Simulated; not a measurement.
# Simulated STM of Pt(111)-c(4x2)-In surface alloy, part 2 of 3

What would an STM show on Pt(111)-c(4x2)-In surface alloy at several biases?

Plane-wave DFT, PBEsol, built-in PAW (the session's first sound run).

So far, work function, upper face (eV): step 2 (relaxing the slab) 5.12.

## 3. Images and spectra

This step: plane-wave DFT, PBEsol, built-in PAW; Tersoff-Hamann images.

In the Tersoff-Hamann model the current follows the density of the states between the Fermi level and the bias, at the tip's place. That density is a faint tail, so the mesh is dense, empty bands are added and converged tightly, and narrow windows give the spectrum.

Contents of input.yaml:

```yaml
crystal:
  lattice:
    - [5.5437171645, 0.0, 0.0]
    - [0.0, 4.8009998959, 0.0]
    - [0.0, 0.0, 24.1856391657]
  atoms:
    - { symbol: Pt, position: [0.0, 0.0, 0.3514482268] }
    - { symbol: Pt, position: [0.25, 0.5, 0.3514482268] }
    - { symbol: Pt, position: [0.5, 0.0, 0.3514482268] }
    - { symbol: Pt, position: [0.75, 0.5, 0.3514482268] }
    - { symbol: Pt, position: [0.0, 0.66666667, 0.4450249581] }
    - { symbol: Pt, position: [0.25, 0.16666667, 0.4450249581] }
    - { symbol: Pt, position: [0.5, 0.66666667, 0.4450249581] }
    - { symbol: Pt, position: [0.75, 0.16666667, 0.4450249581] }
    - { symbol: Pt, position: [-0.0031641022, 0.3324831466, 0.5386823686] }
    - { symbol: Pt, position: [0.25, 0.832016021, 0.5373388548] }
    - { symbol: Pt, position: [0.5031641022, 0.3324831466, 0.5386823686] }
    - { symbol: Pt, position: [0.75, 0.8267611947, 0.5395587841] }
    - { symbol: Pt, position: [0.005723055, -0.0027473626, 0.6309788952] }
    - { symbol: Pt, position: [0.25, 0.500491758, 0.6312679143] }
    - { symbol: Pt, position: [0.494276945, -0.0027473626, 0.6309788952] }
    - { symbol: In, position: [0.75, 0.4967564478, 0.6462285793] }
kpoints:
  mp_grid: { grid: [12, 12, 1] }
hamiltonian:
  xc: pbesol
scf:
  occupations: { method: fermi_dirac, width: 0.05 }
  convergence: { dr2_threshold: 1.0e-09 }
  n_extra_bands: 31
efield:
  axis: 3
  dipole_correction: true
  ramp_position: 0.97
  ramp_width: 0.06
output:
  band_densities:
    - { e_range: [-0.05, 0] }
    - { e_range: [-0.4, 0] }
    - { e_range: [-1.2, 0] }
    - { e_range: [0, 0.05] }
    - { e_range: [0, 0.4] }
    - { e_range: [0, 1.2] }
    - { e_range: [-2.0, -1.8] }
    - { e_range: [-1.8, -1.6] }
    - { e_range: [-1.6, -1.4] }
    - { e_range: [-1.4, -1.2] }
    - { e_range: [-1.2, -1.0] }
    - { e_range: [-1.0, -0.8] }
    - { e_range: [-0.8, -0.6] }
    - { e_range: [-0.6, -0.4] }
    - { e_range: [-0.4, -0.2] }
    - { e_range: [-0.2, 0.0] }
    - { e_range: [0.0, 0.2] }
    - { e_range: [0.2, 0.4] }
    - { e_range: [0.4, 0.6] }
    - { e_range: [0.6, 0.8] }
    - { e_range: [0.8, 1.0] }
    - { e_range: [1.0, 1.2] }
    - { e_range: [1.2, 1.4] }
    - { e_range: [1.4, 1.6] }
    - { e_range: [1.6, 1.8] }
    - { e_range: [1.8, 2.0] }
  band_residual_tolerance: 0.0001
  dos: { projected: true, e_range: [-5, 4] }
  write_potential: true
  write_density: true
  volumetric_format: npy
```

Run with:

```bash
$ dft run input.yaml --threads 4 --pin off --max-ram 6144MiB --backend cpu --events-out ev --progress --plain --runs-dir out
```

Numbers of over 12 decimals in the logs are rounded to 6 here.

The program printed:

```text
[...]
Crystal: 16 atoms, lattice volume = 643.710 Å³
Basis set: ecut = 420 eV, 12563 PW (Γ)
Bands: 173, of which v1, the nominal top of the filled ones, is band 142 counted from 1 (141 counted from 0)
Symmetry: 2 space group operations
[...]
k-points: 49 of 144 (time reversal used)
[...]
SCF iter   1: F=—  HF=-191278.834733 eV  |F-HF|=—  |Δ(HF+E_count)|=         —  Δρ=9.27e-3  dr2=4.54e0  ethr=1.77e-3  p=0.069 e·Å  D=1.95e-2 V/Å  ΔV_dip=-0.47 eV  dr2_dipole=1.32e0  V_vac-E_F(+/−)=4.85/5.32 eV  ⟨swp⟩=8.0  Hψ=37241  notcnv=0  defer=465
[...]
SCF iter  14: F=-191278.732838 eV  HF=-191278.732838 eV  |F-HF|=3.78e-10  |Δ(HF+E_count)|=  5.53e-10  Δρ=1.53e-7  dr2=3.89e-10  ethr=1.00e-12  p=0.100 e·Å  D=2.81e-2 V/Å  ΔV_dip=-0.68 eV  dr2_dipole=2.82e-11  V_vac-E_F(+/−)=5.13/5.81 eV  ⟨swp⟩=4.0  Hψ=16606  notcnv=0
SCF 1 converged in 14 iterations: F = -191278.732838 eV  dr2 = 3.89e-10
[...]
WARN: The input density's exchange-correlation potential varies sharply where the density is thin. Do not read a vacuum level from v_tot or v_xc, or from such a field of the output density. On a cell that repeats whose density bears no net charge and no dipole along the vacuum's axis use v_es (v_loc + v_h of the components); under efield.dipole_correction with no amplitude use v_es + v_field, which holds any external [...]
SCF converged after 14 iterations
Free energy (F): -191278.732838 eV
[...]
Internal energy: -191278.529560 eV  (E = F + TS)
E sigma→0 (E₀):  -191278.631199 eV
Entropy (-TS):   -0.203277 eV (-12.705 meV/atom)
Fermi energy:    5.172008 eV
Dipole field:    D = 0.028135 V/Å  (p = 0.100085 e·Å, saw-weighted, corrected)
Work function:   Φ+ = 5.1263 eV   Φ− = 5.8068 eV
[...]
--- Band table (eV; the first three rows and the last of 49) ---
  k-point 0: bands = [... 138 lower, 5.2425, 5.3127, 5.3947, 5.4492, 5.4816, 5.5265, 5.7273, 5.7714, ... 27 higher]
  k-point 1: bands = [... 138 lower, 5.2329, 5.2415, 5.3797, 5.4286, 5.4490, 5.5192, 5.6946, 5.8822, ... 27 higher]
  k-point 2: bands = [... 138 lower, 5.1147, 5.1699, 5.2166, 5.2916, 5.4377, 5.4805, 5.5201, 5.6807, ... 27 higher]
  k-point 48: bands = [... 138 lower, 4.9572, 4.9901, 5.0658, 5.0962, 5.1720, 5.1721, 5.2299, 5.2579, ... 27 higher]
--- Band densities, each state counted as filled ---
  window                                       electrons  max residual (eV)  cut levels
  e_range: [-0.05, 0]                           1.333333             3.4e-6           0
  e_range: [-0.4, 0]                           11.611111             3.4e-6           0
  e_range: [-1.2, 0]                           28.500000             3.4e-6           0
  e_range: [0, 0.05]                            1.027778             7.5e-6           0
  e_range: [0, 0.4]                             7.736111             4.0e-5           0
  e_range: [0, 1.2]                            12.722222             4.1e-5           0
  e_range: [-2, -1.8]                           4.069444             1.5e-6           0
  e_range: [-1.8, -1.6]                         4.291667             1.3e-6           0
  e_range: [-1.6, -1.4]                         4.555556             1.4e-6           0
  e_range: [-1.4, -1.2]                         5.277778             1.7e-6           0
  e_range: [-1.2, -1]                           4.347222             1.3e-6           0
  e_range: [-1, -0.8]                           4.305556             1.4e-6           0
  e_range: [-0.8, -0.6]                         4.138889             1.5e-6           0
  e_range: [-0.6, -0.4]                         4.097222             1.5e-6           0
  e_range: [-0.4, -0.2]                         6.055556             1.7e-6           0
  e_range: [-0.2, 0]                            5.555556             3.4e-6           0
  e_range: [0, 0.2]                             4.500000             2.5e-5           0
  e_range: [0.2, 0.4]                           3.236111             4.0e-5           0
  e_range: [0.4, 0.6]                           1.527778             3.5e-5           0
  e_range: [0.6, 0.8]                           1.208333             4.0e-5           0
  e_range: [0.8, 1]                             1.097222             4.1e-5           0
  e_range: [1, 1.2]                             1.152778             4.0e-5           0
  e_range: [1.2, 1.4]                           0.861111             3.3e-5           0
  e_range: [1.4, 1.6]                           1.250000             3.5e-5           0
  e_range: [1.6, 1.8]                           0.805556             3.3e-5           0
  e_range: [1.8, 2]                             0.986111             3.1e-5           0
```

Run time: 8.4 min. Hardware: 4 threads of Arm Neoverse N1, shared host; peak memory 4.3 GiB.

Reading the cycles: dr2 is the Hartree energy of the density residual (eV), the measure of convergence; HF is the Harris–Foulkes estimate of the energy, which meets the free energy F at convergence.

This step gave:

| Property | Result |
| --- | --- |
| energy at zero smearing | -191278.6312 eV |
| work function, upper face | 5.126 eV |
| work function, lower face | 5.807 eV |
| dipole along the normal | 0.1001 e·Å |
| decay constant at -0.05 V | 1.208 Å⁻¹ |
| decay constant at -0.4 V | 1.252 Å⁻¹ |
| decay constant at -1.2 V | 1.279 Å⁻¹ |
| decay constant at +0.05 V | 1.189 Å⁻¹ |
| decay constant at +0.4 V | 1.209 Å⁻¹ |
| decay constant at +1.2 V | 1.152 Å⁻¹ |
| step between the vacuum levels | -0.6805 eV |

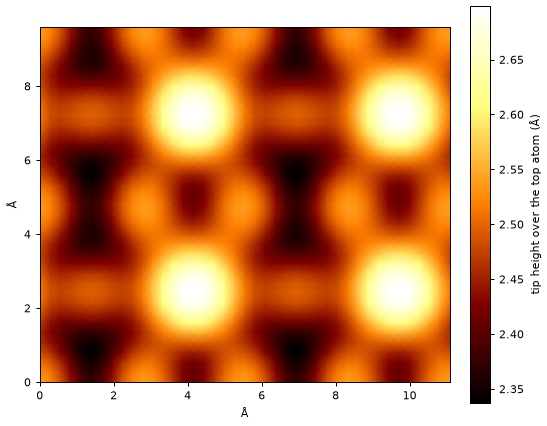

Tip height over the top atom over a1 and a2. Constant current at the density 2.029e-04 e/Å^3, sample bias +0.4 V. The cell is repeated, with its origin at the lower left corner.

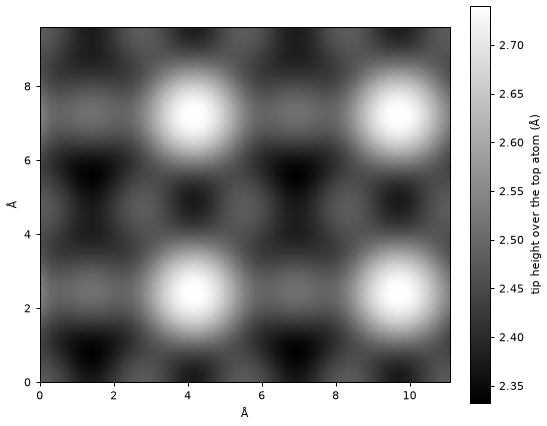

Tip height over the top atom over a1 and a2. Constant current at the density 7.750e-04 e/Å^3, sample bias +1.2 V. The cell is repeated, with its origin at the lower left corner.

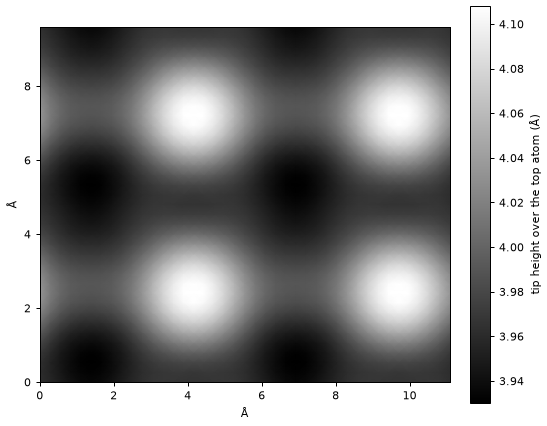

Tip height over the top atom over a1 and a2. Constant current at the density 2.573e-05 e/Å^3, sample bias +1.2 V. The cell is repeated, with its origin at the lower left corner.

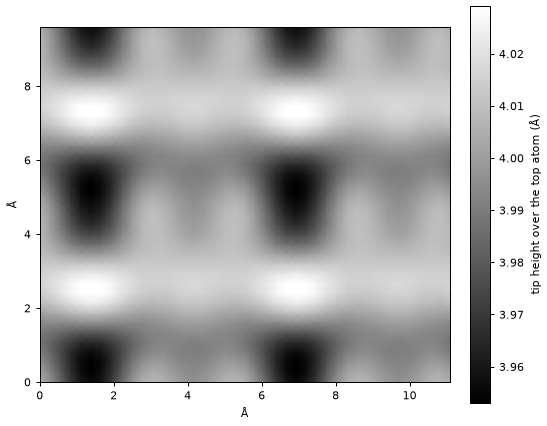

Tip height over the top atom over a1 and a2. Constant current at the density 1.431e-05 e/Å^3, sample bias -1.2 V. The cell is repeated, with its origin at the lower left corner.

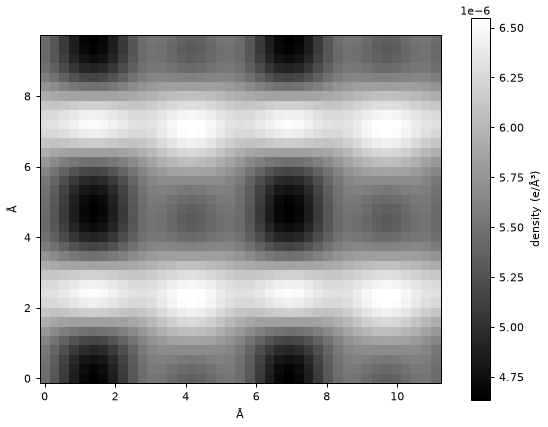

Density over a1 and a2. Constant height 4 Å over the top atom, sample bias -0.4 V. The cell is repeated, with its origin at the lower left corner.

Table of local density of states 4 A over the top atom by energy, zero at the Fermi level; values in e/(Å³ eV):

```
energy (eV)  mean over the cell  over In (atom 16)  over Pt (atom 13)
      -1.90              3.9e-6             3.8e-6             3.5e-6
      -1.70              7.5e-6             8.2e-6             7.0e-6
      -1.50              1.4e-5             1.6e-5             1.4e-5
      -1.30              1.6e-5             1.6e-5             1.7e-5
      -1.10              7.9e-6             6.9e-6             8.0e-6
      -0.90              1.2e-5             1.4e-5             1.2e-5
      -0.70              1.1e-5             1.1e-5             1.2e-5
      -0.50              1.2e-5             9.9e-6             1.3e-5
      -0.30              1.4e-5             1.4e-5             1.4e-5
      -0.10              1.5e-5             1.9e-5             1.3e-5
      -0.03              1.5e-5             1.9e-5             1.4e-5
       0.03              1.4e-5             1.9e-5             1.3e-5
       0.10              1.3e-5             1.7e-5             1.3e-5
       0.30              1.6e-5             1.9e-5             1.5e-5
       0.50              2.1e-5             2.7e-5             2.0e-5
       0.70              2.0e-5             2.6e-5             1.7e-5
       0.90              3.0e-5             4.5e-5             2.6e-5
       1.10              2.9e-5             3.6e-5             2.7e-5
       1.30              3.1e-5             4.8e-5             2.6e-5
       1.50              4.9e-5             6.9e-5             4.3e-5
       1.70              3.2e-5             5.4e-5             2.7e-5
       1.90              4.6e-5             8.1e-5             3.4e-5
```

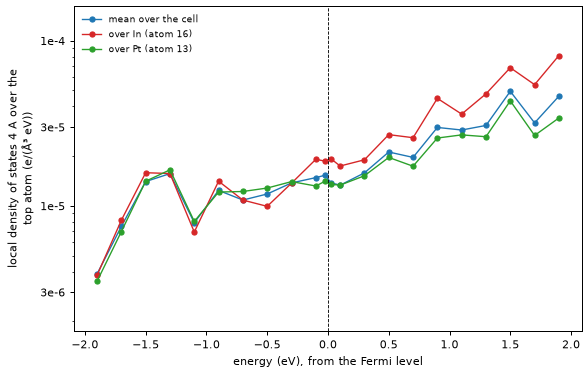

Local density of states 4 A over the top atom, plotted against energy.

States from 0 to 0.05 eV. Table of planar mean of the window's density by height over the top atom:

```
height over the top atom (Å)  planar mean of the window's density (e/Å³)
                        1.50                                      2.0e-4
                        1.75                                      1.2e-4
                        2.00                                      6.8e-5
                        2.25                                      3.9e-5
                        2.50                                      2.3e-5
                        2.75                                      1.3e-5
                        3.00                                      7.2e-6
                        3.25                                      4.0e-6
                        3.50                                      2.3e-6
                        3.75                                      1.2e-6
                        4.00                                      6.9e-7
                        4.25                                      3.8e-7
                        4.50                                      2.1e-7
                        4.75                                      1.1e-7
                        5.00                                      6.2e-8
                        5.25                                      3.4e-8
                        5.50                                      1.8e-8
                        5.75                                      1.0e-8
                        6.00                                      5.5e-9
                        6.25                                      3.0e-9
                        6.50                                      1.6e-9
                        6.75                                     8.8e-10
                        7.00                                     4.8e-10
```

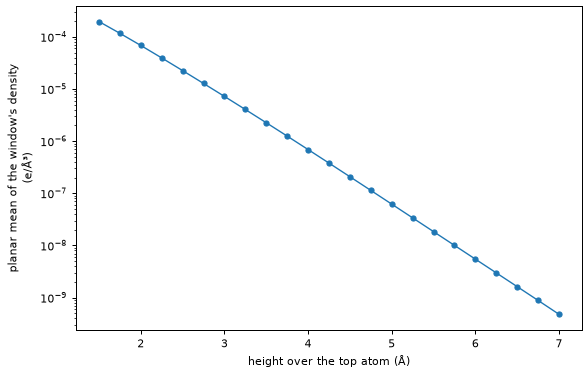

Planar mean of the window's density, plotted against height over the top atom.

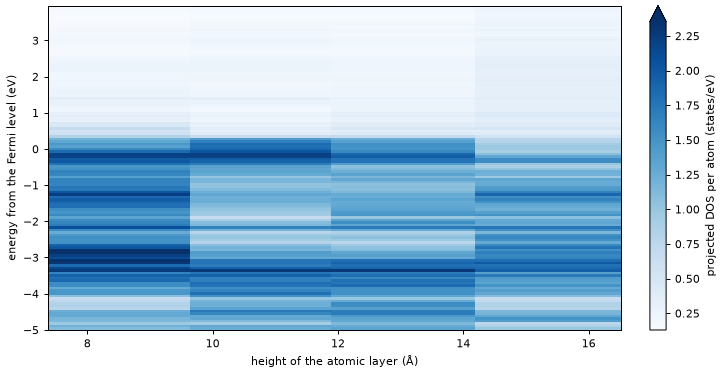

Projected DOS per atom over height of the atomic layer and energy from the Fermi level. Layers: Pt4 Pt4 Pt4 InPt3 from below.

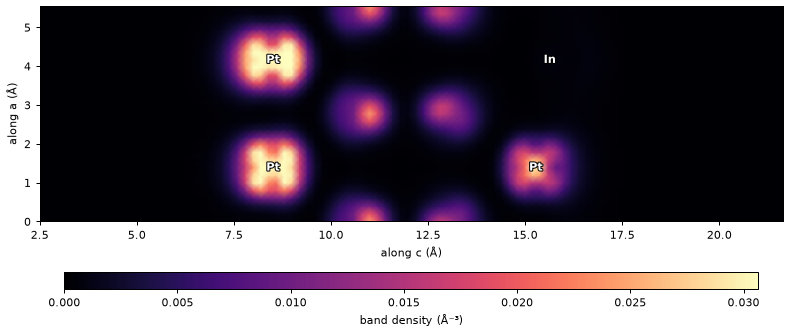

Band density in the ca plane at fractional y = 0.497, with atoms of Pt and In within 0.2 Å of it. The far vacuum is left out of the map.

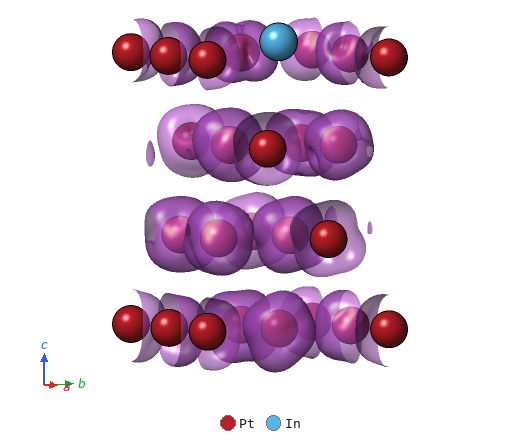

Surface of band density = 0.0094 Å⁻³, which holds about 70 % of the integral of its size.

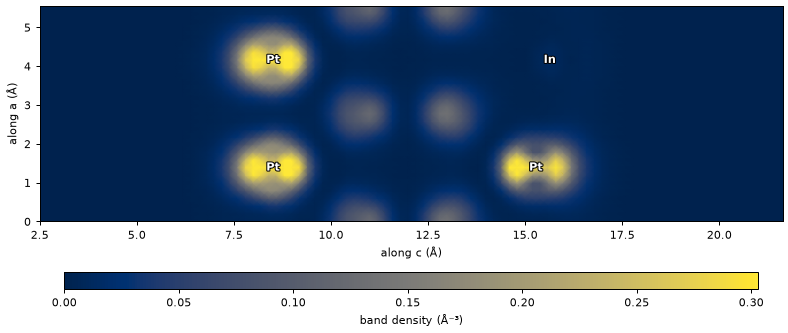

Band density in the ca plane at fractional y = 0.497, with atoms of Pt and In within 0.2 Å of it. The far vacuum is left out of the map.

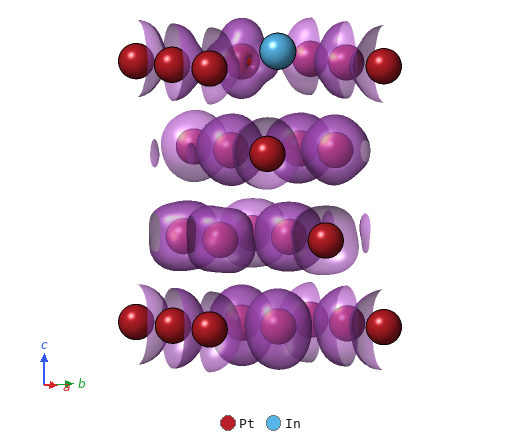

Surface of band density = 0.076 Å⁻³, which holds about 70 % of the integral of its size.

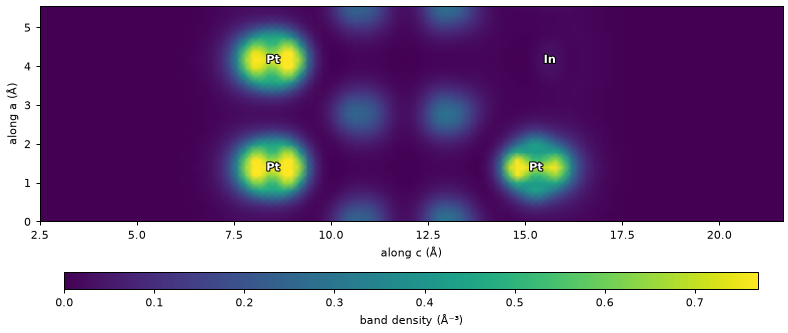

Band density in the ca plane at fractional y = 0.497, with atoms of Pt and In within 0.2 Å of it. The far vacuum is left out of the map.

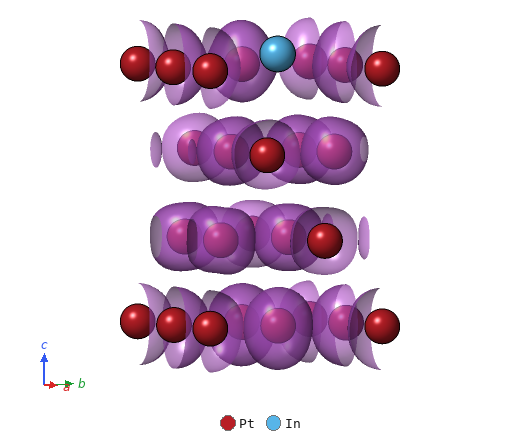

Surface of band density = 0.16 Å⁻³, which holds about 70 % of the integral of its size.

By hand: a state at energy E under a flat barrier decays with κ = 0.512 √(barrier in eV) Å⁻¹. For the window at +0.05 V the mean barrier is 5.13 − (+0.03) = 5.10 eV, so κ = 1.16 Å⁻¹ for states at the zone centre; the fit gives 1.19 Å⁻¹. It is larger, as for states with momentum along the surface, which decay faster.

Over the biases and setpoints the corrugation runs from 0.078 to 0.55 Å.

## 4. Varying the input

A run with a changed input: it repeats the earlier run that gave the images with kpoints.mp_grid.grid from [12, 12, 1] to [3, 3, 1]; its output block differs too.

input.yaml, the sections that differ from step 3:

```yaml
kpoints:
  mp_grid: { grid: [3, 3, 1] }
output:
  band_densities: [{ e_range: [-0.4, 0] }, { e_range: [0, 0.4] }]
  write_potential: true
  write_density: true
  volumetric_format: npy
# crystal, hamiltonian, scf, efield: as in step 3
```

The program printed:

```text
[...]
Crystal: 16 atoms, lattice volume = 643.710 Å³
Basis set: ecut = 420 eV, 12563 PW (Γ)
Bands: 173, of which v1, the nominal top of the filled ones, is band 142 counted from 1 (141 counted from 0)
Symmetry: 2 space group operations
[...]
k-points: 4 of 9 (time reversal used)
[...]
SCF iter   1: F=—  HF=-191279.296882 eV  |F-HF|=—  |Δ(HF+E_count)|=         —  Δρ=9.81e-3  dr2=5.09e0  ethr=1.77e-3  p=0.069 e·Å  D=1.95e-2 V/Å  ΔV_dip=-0.47 eV  dr2_dipole=1.59e0  V_vac-E_F(+/−)=4.87/5.34 eV  ⟨swp⟩=8.0  Hψ=2980  notcnv=0  defer=51
[...]
SCF iter  15: F=-191279.168824 eV  HF=-191279.168824 eV  |F-HF|=6.40e-10  |Δ(HF+E_count)|=   2.62e-9  Δρ=1.57e-7  dr2=4.48e-10  ethr=1.00e-12  p=0.092 e·Å  D=2.59e-2 V/Å  ΔV_dip=-0.63 eV  dr2_dipole=4.24e-11  V_vac-E_F(+/−)=5.10/5.73 eV  ⟨swp⟩=15.8  Hψ=2800  notcnv=0
SCF 1 converged in 15 iterations: F = -191279.168824 eV  dr2 = 4.48e-10
[...]
SCF converged after 15 iterations
Free energy (F): -191279.168824 eV
[...]
Internal energy: -191278.997319 eV  (E = F + TS)
E sigma→0 (E₀):  -191279.083072 eV
Entropy (-TS):   -0.171505 eV (-10.719 meV/atom)
Fermi energy:    5.201671 eV
Dipole field:    D = 0.025920 V/Å  (p = 0.092207 e·Å, saw-weighted, corrected)
Work function:   Φ+ = 5.0993 eV   Φ− = 5.7262 eV
[...]
--- Band table (eV) ---
  k-point 0: bands = [... 138 lower, 5.2758, 5.3396, 5.4175, 5.5001, 5.5137, 5.5541, 5.7641, 5.8925, ... 27 higher]
  k-point 1: bands = [... 138 lower, 5.0753, 5.0788, 5.1709, 5.2868, 5.3308, 5.4296, 5.5597, 5.8264, ... 27 higher]
  k-point 2: bands = [... 138 lower, 4.8347, 4.9240, 4.9588, 4.9864, 5.0170, 5.0950, 5.3287, 5.7666, ... 27 higher]
  k-point 3: bands = [... 138 lower, 4.8556, 4.9700, 5.0998, 5.1930, 5.2722, 5.3496, 5.4659, 5.5567, ... 27 higher]
--- Band densities, each state counted as filled ---
  window                                       electrons  max residual (eV)  cut levels
  e_range: [-0.4, 0]                           11.777778             3.0e-6           0
  e_range: [0, 0.4]                             7.111111             2.8e-5           0
```

Wall time 47 s (4 threads); peak memory 2.1 GiB.

```
                                      quantity  this run  earlier run  difference
                work function, upper face (eV)     5.099        5.126      -0.027
                work function, lower face (eV)     5.726        5.807      -0.081
                 dipole along the normal (e·Å)   0.09221       0.1001     -0.0079
                decay constant at -0.4 V (Å⁻¹)     1.258        1.252      0.0064
corrugation at -0.4 V, setpoint from 2.5 Å (Å)    0.3778       0.3037       0.074
                decay constant at +0.4 V (Å⁻¹)     1.178        1.209      -0.031
corrugation at +0.4 V, setpoint from 2.5 Å (Å)    0.6113       0.3715        0.24
```

What moves beyond 0.01 in its unit (for the dipole 0.5 % and 5e-5 e·Å, for corrugations under 0.1 Å a tenth of their size): corrugation at +0.4 V, setpoint from 2.5 Å (+0.24 Å), dipole along the normal (-0.00788 e·Å), work function, lower face (-0.0805 eV), corrugation at -0.4 V, setpoint from 2.5 Å (+0.0741 Å) and decay constant at +0.4 V (-0.0312 Å⁻¹), among others.

The change shows in the results, which are not taken further.

[end of part 2 of 3]

[Logs are printed without paths, hosts, clocks, repeated set-up lines and the standing remarks that a program may print on its own settings, such as how far it seeks lower states.]

[Hosts, paths, dates, database ids (printed as entryN), source tags and the programs' standing remarks are cut or masked in the printed files.]
